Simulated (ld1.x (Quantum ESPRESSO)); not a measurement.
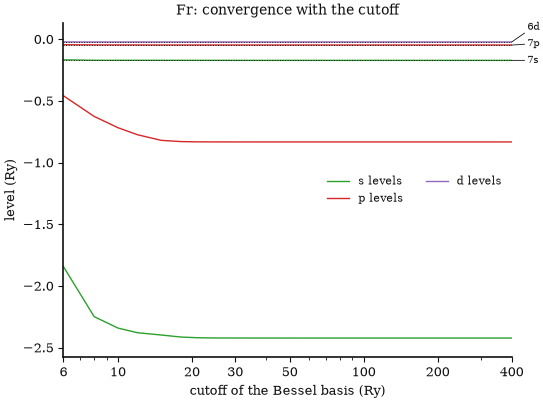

The pseudo-atom Hamiltonian at the reference potential is diagonalised in spherical Bessel functions (20 bohr box) up to the cutoff. Curves: the lowest levels of each channel that holds a bound state. Dotted lines: the all-electron valence levels.

```yaml
element: Fr
generator: ld1.x (Quantum ESPRESSO) 7.5
type: norm-conserving Troullier–Martins (Kleinman–Bylander form)
functional: LDA (PZ)
relativity: scalar-relativistic
frozen_core: [Rn]
valence_charge: 1
reference_configuration: 6d0 7s1 7p0
partial_waves: 7s (bound): rc 3.20 bohr; 7p (bound, empty): rc 4.15 bohr; 6d (bound, empty): rc 4.20 bohr
local_potential: all-electron potential smoothed inside 2.45 bohr (lloc = -1)
core_correction: none
```

**Does every curve settle on an all-electron level?**

Ghost states below the valence levels: s at -33.0 eV, p at -11.3 eV. A ghost is a curve that settles on no dotted line: a bound state with no counterpart among the valence levels. The p ghost lies close to the 6p core level of the all-electron atom (-0.91 Ry), so the potential binds a state that should have stayed in the core. In Ry: s -2.42, p -0.83.

**Read the all-electron valence levels.**

7s: -0.17 Ry; 7p: -0.05 Ry; 6d: -0.02 Ry.

**Does the ghost need a high cutoff to show?**

The lowest s curve lies clearly below the lowest valence level of its channel already at the lowest cutoff, 6 Ry, and ends at -2.42 Ry.

Cost: the run behind this needed 2.4 s of wall time on one thread (processor not recorded).
